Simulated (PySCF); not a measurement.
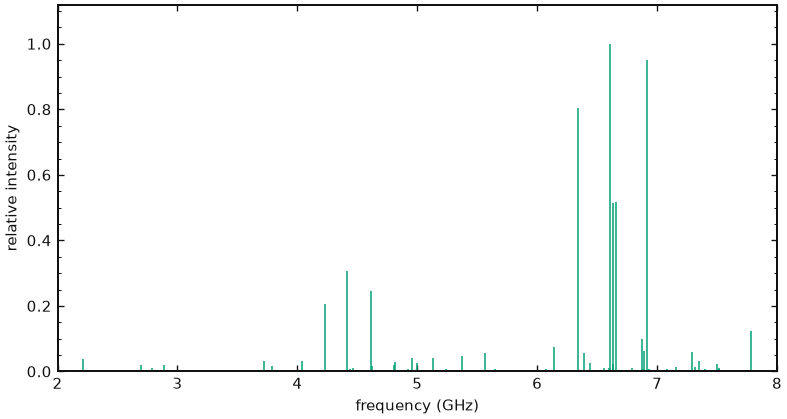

Simulated rotational absorption lines between 2 and 8 GHz at 10 K: rigid rotor with the equilibrium constants and dipole of one optimised conformer (PBE0-D3(BJ)/def2-SVP, PySCF), commonest isotopes; no centrifugal distortion, hyperfine structure, internal rotation or nuclear-spin weights; lines within 1 MHz of each other are summed.

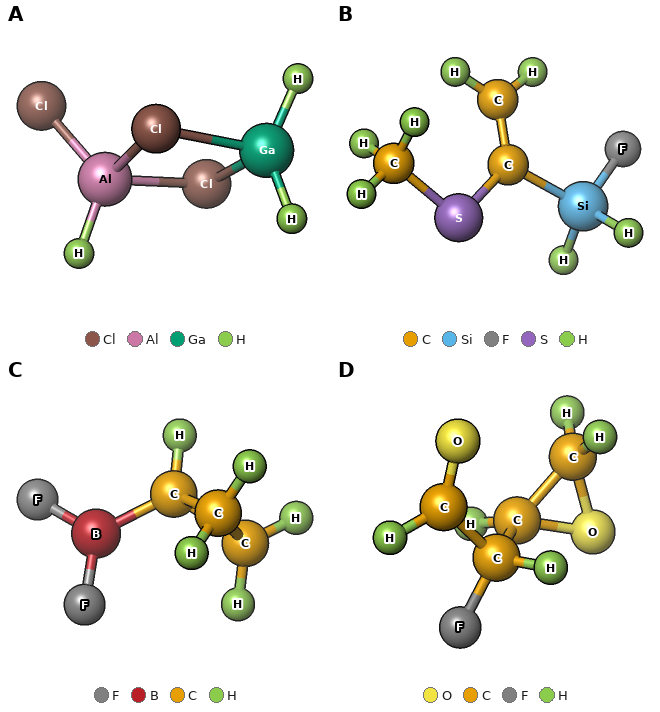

Which molecule gives this spectrum? Choose among the lettered structures.

Structure B, C₃H₇FSSi, SMILES C=C([SiH2]F)SC. Rotational constants A, B, C = 5.628, 1.201, 1.008 GHz, |μa|, |μb|, |μc| = 2.13, 0.54, 0.00 D.

Caveats: coarse grid, loose stop and no frequency check, small forces are noise and the end may be a saddle.

Cost: 4 timed runs behind this (PBE0-D3(BJ)/def2-SVP geometry optimisation; inputs of 8 to 13 atoms) needed 49 s to 1.7 min of wall time each, on one thread of Arm Neoverse V1. The hosts were shared with other jobs, which can slow a run.
